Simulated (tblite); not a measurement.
## C6H8F2O: molecular dynamics (part 1 of 3)

C6H8F2O, computed with GFN2-xTB Langevin dynamics, gas phase (tblite 0.8.0).

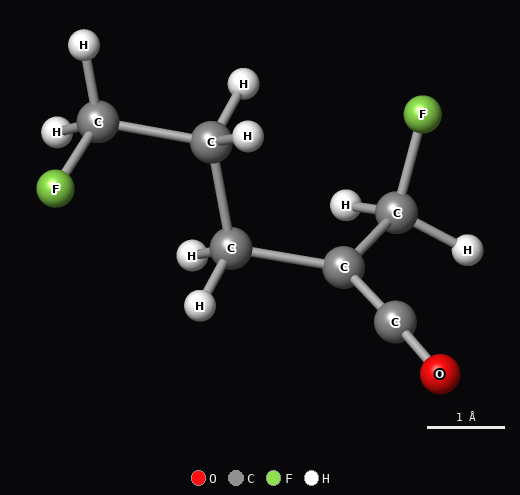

Fig. 1: The structure as given in the input (ball-and-stick view, seen at a tilt). Bond lengths as drawn: C–C 1.30 to 1.53 Å, C–F 1.38 Å, C–H 1.09 to 1.10 Å and C–O 1.16 Å.

Input
```
{"job": {"kind": "md", "xc": "GFN2-xTB", "basis": "xTB", "temperature": 300, "steps": 2000, "every": 50}, "charge": 0, "multiplicity": 1}
O      2.767795    -1.777207    -1.293905
C      2.116123    -0.964457    -0.780625
C      1.399946    -0.015583    -0.254436
C      1.915140     0.763432     0.920621
F      1.513869     0.199343     2.118676
C     -0.024500     0.219602    -0.710115
C     -1.037538    -0.375588     0.273889
C     -2.466509    -0.082695    -0.156780
F     -2.738920    -0.682750    -1.363714
H      1.508432     1.779473     0.914553
H      3.008082     0.788444     0.948047
H     -0.175427    -0.227268    -1.693623
H     -0.185893     1.297610    -0.794888
H     -0.888009     0.039076     1.270837
H     -0.894841    -1.456086     0.329546
H     -3.189310    -0.483672     0.560618
H     -2.635438     0.990356    -0.298611
```

The first line tells a small driver script what to run in tblite; the rest is the geometry in Å.

Run as:
```bash
OMP_NUM_THREADS=1 python <driver script> task.json out
```

What the program printed
```
t/fs     T/K      E/eV
    0.0   259.0   -827.84242
   25.0   169.0   -827.57404
   50.0   222.7   -827.29683
   75.0   258.2   -827.29000
  100.0   236.9   -827.24093
  125.0   214.3   -827.09891
  150.0   326.7   -827.20183
  175.0   324.9   -827.15064
  200.0   349.5   -827.13854
  225.0   312.1   -826.99413
  250.0   366.4   -827.19502
  275.0   335.9   -827.04635
  300.0   397.0   -827.15730
  325.0   521.2   -827.08408
  350.0   389.0   -826.82396
  375.0   405.4   -827.05163
  400.0   343.3   -826.98806
  425.0   361.8   -827.16269
  450.0   357.8   -827.15667
  475.0   287.0   -826.97217
  500.0   420.3   -827.06299
  525.0   308.5   -826.71186
  550.0   437.1   -827.05006
  575.0   417.3   -826.86437
  600.0   302.0   -826.95433
  625.0   407.4   -826.96602
  650.0   494.8   -827.06685
  675.0   359.5   -826.95066
  700.0   449.8   -827.06216
  725.0   379.2   -826.68417
  750.0   454.9   -827.01337
  775.0   334.1   -826.92841
  800.0   366.2   -826.91678
  825.0   428.9   -826.97536
  850.0   404.1   -826.98021
  875.0   457.2   -827.11385
  900.0   335.4   -826.86431
  925.0   424.1   -827.00169
  950.0   531.2   -827.04296
  975.0   579.3   -827.11509
 1000.0   432.7   -826.79335
```

Trajectory as extended XYZ (Å, eV, eV/Å), 41 frames, from step=0 to step=40
```
17
Properties=species:S:1:pos:R:3:forces:R:3 step=0 time_fs=0.0 energy=-827.84242 temperature=259.0
O     2.7678   -1.7772   -1.2939   -0.0021   0.0041  -0.0039
C     2.1161   -0.9645   -0.7806    0.0037  -0.0075   0.0005
C     1.3999   -0.0156   -0.2544    0.0020  -0.0037   0.0001
C     1.9151    0.7634    0.9206    0.0026  -0.0013  -0.0018
F     1.5139    0.1993    2.1187   -0.0031   0.0011   0.0026
C    -0.0245    0.2196   -0.7101    0.0017   0.0001   0.0027
C    -1.0375   -0.3756    0.2739   -0.0011  -0.0019   0.0049
C    -2.4665   -0.0827   -0.1568   -0.0032  -0.0031   0.0014
F    -2.7389   -0.6828   -1.3637    0.0039   0.0024  -0.0009
H     1.5084    1.7795    0.9146   -0.0025   0.0068   0.0020
H     3.0081    0.7884    0.9480    0.0045  -0.0026  -0.0012
H    -0.1754   -0.2273   -1.6936   -0.0012   0.0048   0.0003
H    -0.1859    1.2976   -0.7949   -0.0015   0.0006  -0.0027
H    -0.8880    0.0391    1.2708   -0.0033   0.0040   0.0003
H    -0.8948   -1.4561    0.3295   -0.0006  -0.0005  -0.0024
H    -3.1893   -0.4837    0.5606    0.0004   0.0030   0.0019
H    -2.6354    0.9904   -0.2986   -0.0003  -0.0062  -0.0036
17
Properties=species:S:1:pos:R:3:forces:R:3 step=1 time_fs=25.0 energy=-827.57404 temperature=169.0
O     2.7328   -1.7930   -1.2690    0.2744  -0.1099   0.0906
C     2.1366   -0.9619   -0.7228   -1.2867   0.9612  -0.0143
C     1.3888    0.0297   -0.2722    0.9230  -0.8025  -0.2588
C     1.9186    0.8402    0.8896   -1.6552  -0.4840  -0.1412
F     1.5410    0.1645    2.0724    0.4718   0.6877  -0.3746
C    -0.0781    0.1847   -0.6878    0.9459   0.1966  -0.5719
C    -1.0443   -0.4168    0.3221    0.4362   0.5079   0.4785
C    -2.4485   -0.1083   -0.1638   -0.6805   0.9431   1.1401
F    -2.7018   -0.6391   -1.3858    0.0266  -0.2941  -0.2664
H     1.3701    1.7901    0.8498    0.1991   0.0155   0.4633
H     2.9818    0.9900    0.8917    0.4409  -0.1155   0.1241
H    -0.2349   -0.3865   -1.6195    0.1633   0.4390   0.1362
H    -0.2644    1.2753   -0.8973    0.0420  -0.9665   0.3328
H    -0.8417   -0.0664    1.3604   -0.4610   0.1862  -0.7322
H    -0.8649   -1.4868    0.3773   -0.1859  -0.2379  -0.2273
H    -3.1693   -0.5339    0.5592   -0.0409   0.0845  -0.3568
H    -2.6603    1.0044   -0.2656    0.3869  -1.0111   0.1780
17
Properties=species:S:1:pos:R:3:forces:R:3 step=2 time_fs=50.0 energy=-827.29683 temperature=222.7
O     2.6759   -1.7709   -1.2843    0.1639  -0.0977  -0.3592
C     2.0718   -0.9062   -0.8047    0.2478  -0.1082   0.4342
C     1.3969    0.0587   -0.2572    0.0288  -1.0215  -0.7272
C     1.8920    0.8333    0.9043    1.0016  -0.0655  -1.2048
F     1.5007    0.2131    2.0341   -0.0827   0.0626   1.1169
C    -0.0518    0.1033   -0.6287   -0.1160   1.9624  -1.3715
C    -0.9908   -0.5255    0.3477   -0.7487  -0.2349   1.1594
C    -2.4317   -0.1421   -0.1148    0.1074   0.4148   0.2163
F    -2.6324   -0.6059   -1.3981   -0.0996  -0.1814   0.3209
H     1.4704    1.8190    0.8007   -0.1917   0.6121   0.6185
H     2.9996    0.8650    0.8596   -0.3743   0.0940   0.3684
H    -0.1830   -0.1800   -1.6736   -0.0506  -0.6674   0.0728
H    -0.3491    1.1920   -0.6696    0.3083  -0.5758   0.1899
H    -0.7285   -0.0181    1.2903   -0.7120  -0.1865   0.0270
H    -0.8348   -1.6260    0.5931   -0.4005   1.1841  -0.9319
H    -3.2282   -0.5395    0.5361    0.2868  -0.1968  -0.2475
H    -2.6286    0.9750   -0.2106    0.6315  -0.9945   0.3178
17
Properties=species:S:1:pos:R:3:forces:R:3 step=3 time_fs=75.0 energy=-827.29000 temperature=258.2
O     2.6890   -1.7902   -1.3445   -1.3085   1.9745   1.4903
C     2.0744   -0.9516   -0.7606    1.0818  -1.8374  -1.6700
C     1.3661    0.0421   -0.3105    0.4033   0.0993   1.4962
C     1.8456    0.8500    0.8819    1.4500  -0.8541  -0.3868
F     1.4969    0.3192    2.1326   -0.1076   0.4560  -0.8894
C    -0.0723    0.2254   -0.6275    0.0357   0.6823  -1.5369
C    -0.9866   -0.5321    0.3328   -0.3988  -0.3111  -2.2279
C    -2.4442   -0.2726   -0.0974    0.5059   0.3816   0.7901
F    -2.5838   -0.6247   -1.4068   -0.3441  -0.2344   0.0042
H     1.5167    1.8910    0.7887    0.0086  -0.2827   0.3899
H     2.9518    0.7306    0.8091   -0.3742   0.6455   0.5570
H    -0.1671   -0.1364   -1.6555   -0.5631  -0.4703   0.0256
H    -0.2429    1.3057   -0.7845   -0.2559  -0.1935   0.8120
H    -0.7890   -0.3750    1.3429    0.0527   0.8234   1.5696
H    -0.6773   -1.5567    0.1450   -0.5351  -0.5303   0.0239
H    -3.1943   -0.7540    0.5369    0.1163  -0.5941  -0.2668
H    -2.6878    0.7920   -0.0238    0.2331   0.2453  -0.1809
17
Properties=species:S:1:pos:R:3:forces:R:3 step=4 time_fs=100.0 energy=-827.24093 temperature=236.9
O     2.7413   -1.7565   -1.3469   -0.0106  -0.2563  -0.0050
C     2.0698   -0.9917   -0.7896   -0.4787   1.3078   0.6534
C     1.3677   -0.0292   -0.2344    0.9699   0.2480   0.5076
C     1.9143    0.8613    0.9479   -0.7212  -0.6408  -1.4214
F     1.4992    0.3716    2.1485   -0.0980  -0.1996   0.3601
C    -0.0742    0.2769   -0.6713    1.5710   1.6785   0.5239
C    -1.0168   -0.4948    0.2688    1.2937   0.2570  -0.5838
C    -2.4638   -0.3619   -0.1040    0.1093  -0.5806  -0.0073
F    -2.6560   -0.6705   -1.4482   -0.1387   0.0879   0.8733
H     1.4314    1.8490    0.8327    0.3456  -0.2037   0.0897
H     3.0040    0.9360    1.0007   -0.0951  -0.0948  -0.2213
H    -0.0638    0.2260   -1.7504   -0.8464  -1.0533  -0.2286
H    -0.1316    1.3924   -0.5395   -0.4916  -0.7186   0.2798
H    -0.7896   -0.0960    1.2551   -0.5204   0.1177   0.1957
H    -0.6146   -1.4967    0.2949   -0.4400  -0.6649  -0.2155
H    -3.1147   -0.9564    0.5446   -0.0015  -0.4929  -0.4077
H    -2.7428    0.6464    0.0823   -0.4473   1.2086  -0.3929
17
Properties=species:S:1:pos:R:3:forces:R:3 step=5 time_fs=125.0 energy=-827.09891 temperature=214.3
O     2.7793   -1.7054   -1.2942    2.1182  -2.3901  -1.5783
C     2.1558   -0.9633   -0.7105   -2.3166   2.1873   1.2283
C     1.3943   -0.0463   -0.1988    0.7127   0.1714   1.2276
C     1.9402    0.8107    0.9505   -0.9996   0.3933  -1.5850
F     1.5018    0.3758    2.1333   -0.2945  -0.7835   1.5077
C    -0.0390    0.2249   -0.6143    0.7112   0.0094   0.4671
C    -1.1285   -0.4507    0.3147    2.9412  -0.0658  -0.7521
C    -2.5012   -0.3065   -0.2079   -1.8267  -0.8098   0.8228
F    -2.6753   -0.6908   -1.5452    0.2433   0.6533   1.1848
H     1.4000    1.7591    0.8076    0.6364   0.3901   0.0961
H     3.0193    0.8973    1.0047    0.1728   0.0352  -0.1695
H    -0.0127   -0.0799   -1.6455   -1.0215  -0.6582  -0.4101
H    -0.0556    1.3058   -0.6789   -0.7395   0.4035   0.3803
H    -1.0182   -0.1183    1.3786   -0.2367  -0.0679  -1.0353
H    -0.8355   -1.5182    0.2689   -0.2443   0.3059   0.2236
H    -3.0892   -1.0104    0.4267   -0.1628  -0.1301  -0.6351
H    -2.9809    0.6443    0.0511    0.3063   0.3559  -0.9730
17
Properties=species:S:1:pos:R:3:forces:R:3 step=6 time_fs=150.0 energy=-827.20183 temperature=326.7
O     2.8462   -1.6728   -1.2808   -0.7251   0.9360   0.6319
C     2.1524   -0.8939   -0.7391    0.4907  -1.0399  -0.6770
C     1.3655   -0.0302   -0.1768   -0.7866   0.7724   1.0433
C     1.9092    0.8293    0.9458   -0.1278  -0.2246   0.5346
F     1.5033    0.3706    2.2173   -0.1280   0.1532  -0.6595
C    -0.1139    0.1807   -0.5860    1.3306  -2.8703  -0.8897
C    -1.2042   -0.5272    0.3326    1.2879   0.3633  -2.3987
C    -2.5812   -0.2860   -0.2967    0.5769   0.3008   1.3719
F    -2.5210   -0.7108   -1.5966   -0.7615   0.3817   0.3336
H     1.5161    1.8838    0.8898    0.6246  -0.8901  -0.0218
H     3.0029    0.6950    0.9965   -0.2536   0.6463  -0.1478
H    -0.0287   -0.2633   -1.6341   -1.1391   0.3855   1.0966
H    -0.2709    1.2119   -0.6895   -0.4544   1.3074   0.0903
H    -1.1614   -0.0926    1.2722    0.0241   0.9472   1.8045
H    -0.9583   -1.5783    0.4668   -0.1143  -0.1085  -0.4079
H    -3.3151   -0.8201    0.3214   -0.1716  -0.4653  -0.6689
H    -2.8638    0.7904   -0.1410    0.3271  -0.5951  -1.0354
17
Properties=species:S:1:pos:R:3:forces:R:3 step=7 time_fs=175.0 energy=-827.15064 temperature=324.9
O     2.8555   -1.5282   -1.1664   -0.2398  -0.1323  -0.3391
C     2.0232   -0.8329   -0.7449    1.6660  -0.8772  -0.0241
C     1.2607   -0.0034   -0.1402   -0.7458   1.2339   1.1177
C     1.8686    0.8385    0.9660    0.5428  -0.4959   0.1859
F     1.5541    0.3788    2.2451   -0.4785   0.1748  -0.3552
C    -0.1666    0.1098   -0.5600    1.0841   0.2049  -1.7139
C    -1.1382   -0.6127    0.2967   -2.0471   1.5750   1.1861
C    -2.5426   -0.2971   -0.3927    2.2493   1.1444   0.8492
F    -2.4361   -0.7802   -1.6636   -0.7608   0.1012   0.0495
H     1.5792    1.9341    0.9476    0.4689  -1.2138  -0.1291
H     2.9457    0.5634    0.9134   -0.2132   1.0995  -0.0010
H    -0.1556   -0.3372   -1.5939   -0.4784   0.4019   0.7321
H    -0.4101    1.1683   -0.6640   -0.1469   0.0321   0.0773
H    -1.1681   -0.2047    1.3600    0.0580  -0.3241  -1.2007
H    -0.9043   -1.6522    0.3779   -0.1791  -0.6560  -0.2293
H    -3.3178   -0.7416    0.1784   -0.9574  -0.6230   0.0240
H    -2.6898    0.8519   -0.4126    0.1779  -1.6454  -0.2295
17
Properties=species:S:1:pos:R:3:forces:R:3 step=8 time_fs=200.0 energy=-827.13854 temperature=349.5
O     2.8706   -1.4261   -1.1400    2.7478  -2.2630  -1.6210
C     2.0965   -0.7468   -0.6815   -3.2486   2.0784   1.5044
C     1.2206    0.0294   -0.1014    0.8252   0.0004   0.4677
C     1.8961    0.8451    1.0131   -0.9765  -0.4709  -0.1906
F     1.6384    0.3824    2.2926    0.0252  -0.5426  -0.0307
C    -0.2385    0.1756   -0.5184    1.9737   0.8920   0.9419
C    -1.1829   -0.6430    0.2780   -1.9677  -0.3779   1.0568
C    -2.5967   -0.4745   -0.4651    1.8287   0.7205   0.8323
F    -2.4346   -0.8433   -1.7965   -0.5497  -0.2051   0.9720
H     1.3803    1.7995    1.0426    0.5599   0.6528  -0.2861
H     2.9898    0.8021    0.8985   -0.3858   0.5030   0.0504
H    -0.2898   -0.1101   -1.5265   -0.1045  -0.6290  -1.4472
H    -0.4789    1.2202   -0.5078   -0.2247   0.7932   0.3169
H    -1.2858   -0.3835    1.4136    0.1557  -0.1550  -2.0631
H    -0.8159   -1.6722    0.2198   -0.4703  -0.0579   0.0932
H    -3.3564   -1.0317    0.0889   -0.0760  -0.1020  -0.6852
H    -2.8143    0.6257   -0.4925   -0.1124  -0.8369   0.0884
17
Properties=species:S:1:pos:R:3:forces:R:3 step=9 time_fs=225.0 energy=-826.99413 temperature=312.1
O     2.9132   -1.3912   -1.1185   -0.7569   0.3325   0.2150
C     2.0886   -0.7262   -0.6197    1.7716  -1.1580  -0.6781
C     1.3094    0.0987   -0.0257   -1.7103   0.2768   0.4128
C     1.8775    0.9407    1.1125   -0.1614  -1.1471  -0.5259
F     1.6783    0.3787    2.3324   -0.0865  -0.9231   0.8448
C    -0.1815    0.2325   -0.4903    0.3882   1.9235   1.3149
C    -1.2987   -0.6231    0.1335    1.1728  -1.5857  -0.4932
C    -2.6523   -0.6897   -0.5718    1.2866   0.1569   1.3897
F    -2.4506   -0.8927   -1.8712   -0.3962  -1.0989  -1.4113
H     1.2932    1.8069    1.1922   -0.5679   1.7834  -0.3013
H     2.9511    1.1106    1.0668    0.0870   0.0943  -0.4080
H    -0.1988    0.2174   -1.5731   -0.1446  -0.3495  -0.0909
H    -0.3942    1.2801   -0.1712   -0.1485  -0.3212  -0.4661
H    -1.6061   -0.4168    1.1230    0.4630   0.8551   1.3167
H    -0.9309   -1.6626    0.1783    0.0960   0.1086  -0.1710
H    -3.1518   -1.4712    0.0421   -0.4655   0.1573  -1.2834
H    -3.1300    0.2585   -0.5242   -0.8276   0.8949   0.3353
17
Properties=species:S:1:pos:R:3:forces:R:3 step=10 time_fs=250.0 energy=-827.19502 temperature=366.4
O     2.8801   -1.3762   -1.0754   -1.3126   1.2127   0.9693
C     2.0947   -0.6656   -0.5487    1.4142  -1.7647  -1.4425
C     1.2283    0.1116    0.0060   -1.3536   0.6995   0.1844
C     1.7328    0.9585    1.1220    1.6285  -0.1865   0.4195
F     1.6834    0.3440    2.3533   -0.5328  -0.2918   0.3177
C    -0.2249    0.3005   -0.4695    1.1849   0.1783  -0.6643
C    -1.2235   -0.6692    0.1634    1.0132  -0.8821  -2.3267
C    -2.5230   -0.6907   -0.6186    0.2447   0.3807  -0.4630
F    -2.4086   -0.9452   -1.9867    0.0702  -0.4826   0.8722
H     1.3185    1.9464    1.2766   -0.5090   0.1074  -0.3208
H     2.8204    1.0480    0.9701    0.0682   0.3990  -0.0359
H    -0.1857    0.1623   -1.5922   -0.4045  -0.0340   1.1075
H    -0.4411    1.3645   -0.2818   -0.2925  -0.4292   0.0120
H    -1.5972   -0.4895    1.1137    0.1377   0.8655   2.0374
H    -0.7797   -1.6811    0.1703   -0.0422   0.3148  -0.1074
H    -3.0747   -1.4661   -0.0713   -0.7841   0.2843  -0.9183
H    -2.9135    0.3368   -0.6222   -0.5304  -0.3715   0.3589
17
Properties=species:S:1:pos:R:3:forces:R:3 step=11 time_fs=275.0 energy=-827.04635 temperature=335.9
O     2.8285   -1.2918   -1.0838    1.5621  -1.6835  -1.2724
C     2.0420   -0.6337   -0.5945   -1.7304   2.3538   1.9761
C     1.2444    0.2048    0.0382   -0.6226  -0.8707  -1.9363
C     1.7106    1.0099    1.1473   -0.5627   1.7543   2.0818
F     1.6491    0.2858    2.3716    0.2928   0.4208  -0.6403
C    -0.2011    0.3192   -0.4945    0.1140  -0.5946   1.2506
C    -1.1287   -0.8158    0.1181   -1.4179   1.7116   0.0394
C    -2.5461   -0.6466   -0.6055    2.4299   0.2638  -1.3437
F    -2.3408   -1.0359   -1.9708   -0.4061  -0.1383   1.2626
H     1.0394    1.9225    1.3610    0.5113  -1.2128  -0.4374
H     2.7181    1.4433    1.0591    0.0376  -0.5880   0.0632
H    -0.1089    0.2902   -1.5911   -0.6056  -0.2020   0.4352
H    -0.6478    1.2875   -0.1581    0.5046  -0.6586  -0.4203
H    -1.3580   -0.6079    1.2305    0.6620  -0.2428  -1.5744
H    -0.7499   -1.8479    0.0262   -0.1486   0.6959  -0.2080
H    -3.2201   -1.3483   -0.1312   -0.5526   0.3218  -0.3110
H    -2.8186    0.4425   -0.7929   -0.0677  -1.3307   1.0348
17
Properties=species:S:1:pos:R:3:forces:R:3 step=12 time_fs=300.0 energy=-827.15730 temperature=397.0
O     2.8177   -1.2777   -1.1278   -0.0198   0.3630   0.3723
C     2.1384   -0.5304   -0.5467   -1.6604   0.4400   0.1090
C     1.2117    0.2184    0.0413    0.5155  -0.2260  -1.3147
C     1.5790    1.0344    1.1967   -0.0836   1.3414   1.7216
F     1.5544    0.2615    2.3732    0.2604   0.3144  -0.3191
C    -0.2386    0.3794   -0.5115    1.5813  -1.6896   1.5419
C    -1.0553   -0.8156    0.0046   -0.9646   0.4623   0.7557
C    -2.4969   -0.7155   -0.6179    1.3952  -1.0475   0.6739
F    -2.2497   -1.0853   -1.9048   -0.6610   0.2127  -1.0360
H     0.8826    1.8874    1.4349    0.1121  -0.8198  -0.4405
H     2.5609    1.5339    1.1326    0.0950  -0.5867   0.0931
H    -0.0988    0.3108   -1.5576   -0.5635   0.2502  -1.1190
H    -0.6949    1.2790   -0.1292    0.1835   0.3344  -0.2574
H    -1.1572   -0.8149    1.1143    0.2048   0.2808  -0.6227
H    -0.5863   -1.7917   -0.2458   -0.4436   0.6864  -0.1881
H    -3.0303   -1.5962   -0.1800   -0.4495   1.1096  -0.1987
H    -2.9801    0.3141   -0.6200    0.4982  -1.4256   0.2286
```

Timing: the tblite run behind this (17 atoms in its input) took 43 s on one thread (processor not recorded).
